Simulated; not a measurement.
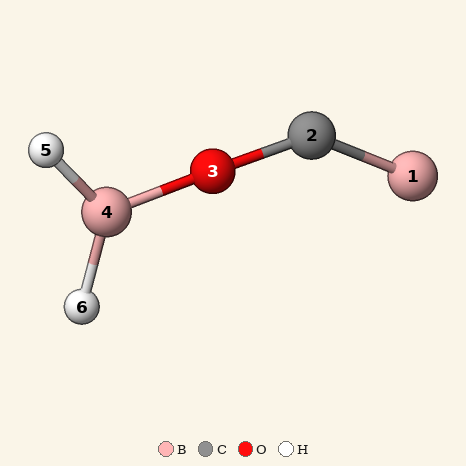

Numbered structure. The computed structure is the end point of a PBE-D4/def2-SVP optimisation. No frequency run is at hand to confirm it as a minimum.

What is the geometry at O3?

O3 has 2 neighbours (C2 at 1.26, B4 at 1.35 Å); the arrangement is linear.

How are the neighbours of atom 4 arranged?

B4 has 3 neighbours (O3 at 1.35, H5 at 1.21, H6 at 1.21 Å); the arrangement is trigonal planar.

Describe the coordination of atom 2.

C2 has 2 neighbours (B1 at 1.48, O3 at 1.26 Å); the arrangement is bent.

Timing: the calculation behind this (6 atoms in its input) needed 6.5 s of wall time on 2 threads of Intel Xeon Platinum 8259CL. The host was shared with other jobs. The program was a development build.
